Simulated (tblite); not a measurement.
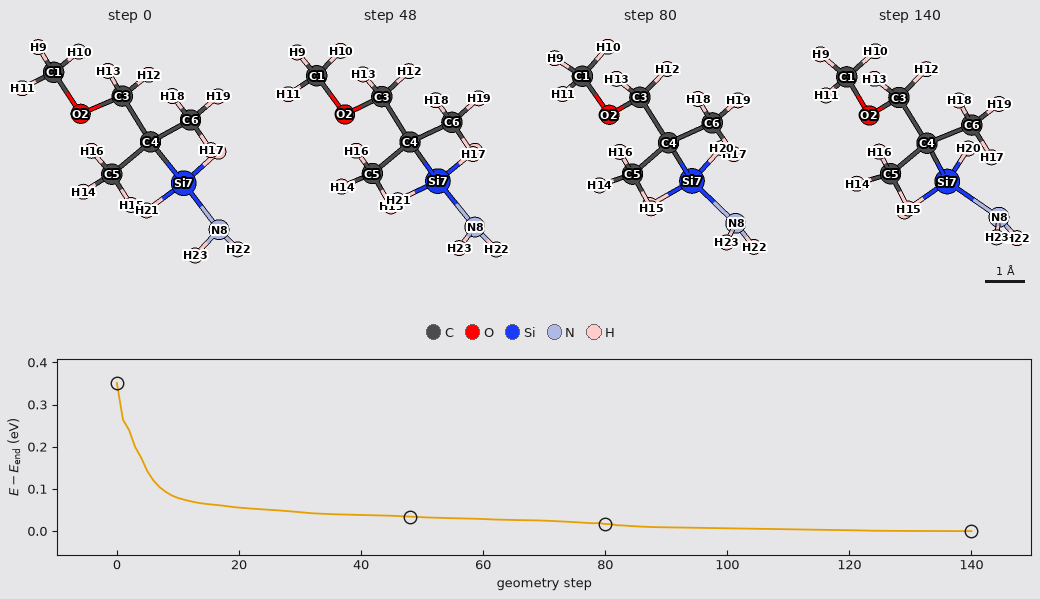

Frames of a relaxation of C5H15NOSi, marked on the history of the run. A ball-and-stick model, seen from a free direction.

Level of theory: tblite, GFN2-xTB geometry optimisation, gas phase. 

Describe the path.

The largest move after the best rigid fit is that of H20, 0.85 Å. By element the largest moves are H 0.85 Å, C 0.44 Å, Si 0.44 Å, N 0.42 Å, O 0.24 Å. Among the contacts that change: O2–Si7 3.268 → 2.690 Å, C3–C4 1.561 → 1.523 Å, C4–C5 1.562 → 1.527 Å, C1–O2 1.434 → 1.400 Å. Among the angles between lasting bonds that change: Si7–N8–H23 109.1° → 119.1°, N8–Si7–H21 105.0° → 114.5°, Si7–N8–H22 108.9° → 117.5°. Among other motions, groups turn about C3–C4 by about 25°. After 140 geometry steps the energy has fallen by 0.351 eV. The run took 0.91 s on 1 thread of Intel(R) Xeon(R) 6975P-C (shared host). From step 0 to 48: H21 moves most (0.37 Å), energy −0.317 eV. From step 48 to 80: H11 moves most (0.49 Å), energy −0.017 eV. From step 80 to 140: H20 moves most (0.37 Å), energy −0.017 eV.

```
step  E − E(0), eV
   0        0.0000
   1       -0.0870
   2       -0.1117
   3       -0.1520
   4       -0.1777
   5       -0.2095
   6       -0.2315
   7       -0.2472
   8       -0.2582
   9       -0.2670
  10       -0.2727
  17       -0.2904
  24       -0.3000
  31       -0.3080
  37       -0.3120
  44       -0.3145
  51       -0.3191
  58       -0.3217
  65       -0.3251
  72       -0.3278
  78       -0.3329
  85       -0.3400
  92       -0.3430
  99       -0.3444
 106       -0.3463
 113       -0.3478
 119       -0.3490
 126       -0.3508
 133       -0.3513
 140       -0.3514
```
